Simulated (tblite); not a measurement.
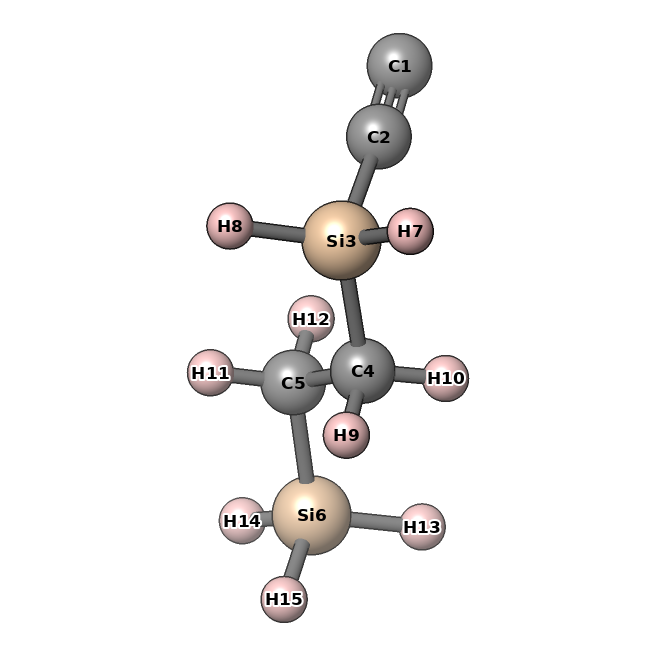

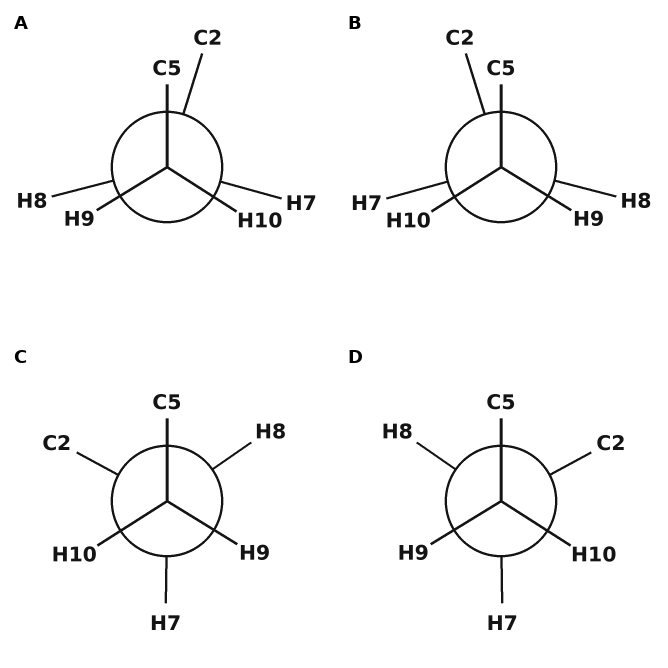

Depth is shown by fading: the farther an atom, the more it takes the colour of the background. Bonds that would overlap in a projection are set slightly apart. State: neutral, doublet. The computed structure is the end point of a GFN2-xTB optimisation. A GFN2-xTB frequency run at this geometry shows a minimum.

Which Newman projection shows the view along C4–Si3, with C4 in front?

C. The torsion angle C5–C4–Si3–C2 is −62°, synclinal (gauche).

Cost: the GFN2-xTB harmonic vibrations run behind this (15 atoms in its input) took 0.56 s of wall time on one thread of AMD EPYC 7B13, with a peak memory of 0.18 GiB. The host was shared, so the time is rough.
